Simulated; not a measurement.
# The band structure of 1T-CaF₂ monolayer in an electric field

1T-CaF₂ monolayer, with a = 3.592 Å in the plane. Computed with PBE (a plane-wave cutoff of 420 eV and 18 × 18 × 1 k-points). The field stands at right angles to the layer. Each panel has its zero at its own valence-band top.

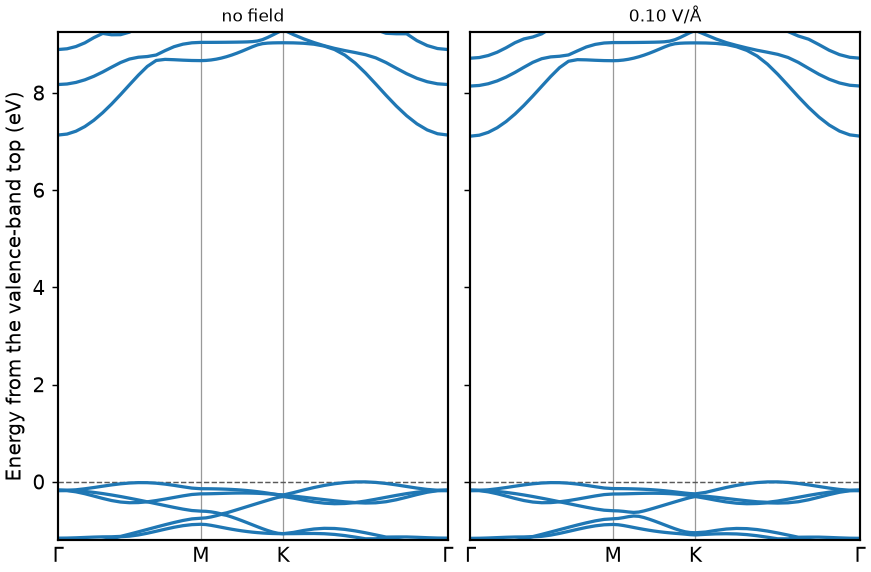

| field | gap on the path (eV) | smallest vertical gap (eV) | valence top | conduction bottom |
| --- | --- | --- | --- | --- |
| no field | 7.13 | 7.30 | between Γ and K (about 50 % of the way from Γ) | Γ |
| 0.10 V/Å | 7.11 | 7.28 | between Γ and K (about 50 % of the way from Γ) | Γ |

The gap on this path is largest with no field, 7.13 eV, and smallest with 0.10 V/Å, 7.11 eV. PBE as a rule gives too small a gap, so the measured one is probably larger.

Measured cost of the runs behind these results (PBE-D3(BJ), CaF2, 3 atoms, k-mesh 18×18×1, cutoff 420 eV), all on 2 threads of Intel Xeon Platinum 8259CL at 2.50GHz (Skylake/Cascade Lake), shared host:

| run | wall time |
| --- | --- |
| SCF, bands and DOS | 11 s |
| SCF and bands | 11 s |
